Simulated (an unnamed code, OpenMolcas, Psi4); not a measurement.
**A small benchmark: atomisation enthalpy at 298 K**

8 molecules holding an element from Na to Cl; the atomisation enthalpy at 298 K in kJ/mol, computed less measured. Shapes, held fixed at every level: PBE0-D4/def2-TZVP. Thermal terms are harmonic and unscaled (PBE0-D4/def2-TZVP); the spin-orbit lowering of the free atoms is taken from their spectra. Programs: OpenMolcas 26.06, Psi4 1.11. A level may come from different programs for different species; with the same settings they agree closely. Measured values: Active Thermochemical Tables, CRC Handbook of Chemistry and Physics, NIST-JANAF tables.

Levels: A = SVWN5/6-311+G**; B = M06-L/6-311+G**; C = TPSS/6-311+G**; D = M06-2X/6-311+G**.

```
                      molecule  from tabulated heats     A     B     C     D
  BCl2F (dichlorofluoroborane)                  1537  +243    +8   -36   -17
      BCl3 (boron trichloride)                  1337  +225   +43   -22    -4
  PF3 (phosphorus trifluoride)                  1513  +198  -151  -130  -130
      CHCl3 (SMILES ClC(Cl)Cl)                  1402  +271    -8   -34   -35
CHClF2 (difluorochloromethane)                  1698  +353   -29   -19   -29
     SO2F2 (sulfuryl fluoride)                  1693  +282  -236  -256  -286
    SF4 (sulfur tetrafluoride)                  1358  +313  -183  -144  -208
    C2H2Cl2 (SMILES Cl/C=C\Cl)                  2108  +360    +5   -17   -27
```

Task: Which level does best on this set, which worst, and which err to one side?

Result: 
| level | kind | mean error | mean absolute error | worst case |
| --- | --- | --- | --- | --- |
| SVWN5/6-311+G** | LDA | +280.6 | 280.6 | C2H2Cl2 |
| M06-L/6-311+G** | meta-GGA | -68.9 | 82.9 | SO2F2 |
| TPSS/6-311+G** | meta-GGA | -82.2 | 82.2 | SO2F2 |
| M06-2X/6-311+G** | global hybrid | -92.0 | 92.0 | SO2F2 |

On this set TPSS/6-311+G** has the smallest mean absolute error and SVWN5/6-311+G** the largest. SVWN5/6-311+G** is too high in 8 of 8; TPSS/6-311+G** is too low in 8 of 8; M06-2X/6-311+G** is too low in 8 of 8. The heats of PF3, C2H2Cl2 come from older tables and can be uncertain by 10 kJ/mol or more. The tabulated values of BCl2F, BCl3, SO2F2, SF4 are in doubt (older tables, estimates, or at odds with other calculations) and kept here. Over the 4 molecules whose values aren't doubted the mean absolute errors are A 295.5; B 48.2; C 50.0; D 55.2. The smallest two are near a tie. The set is small.

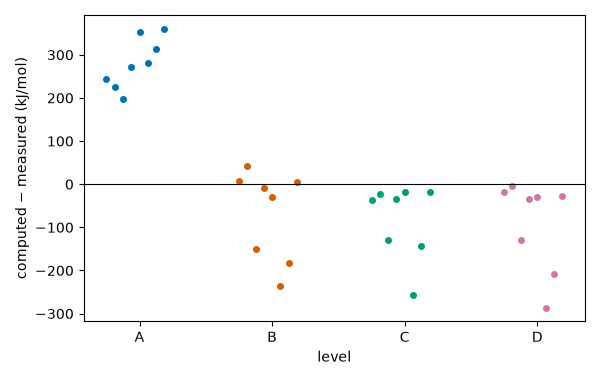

Errors of each level, one point a molecule.

Run times: PBE0-D4/def2-TZVP vibrational analysis in the unnamed code (6 runs, 4 to 5 atoms), 10 to 70 s each on 2 to 4 threads. Each time covers all that its run computed. Some hosts were shared with other jobs. One program was a development build of the unnamed code.
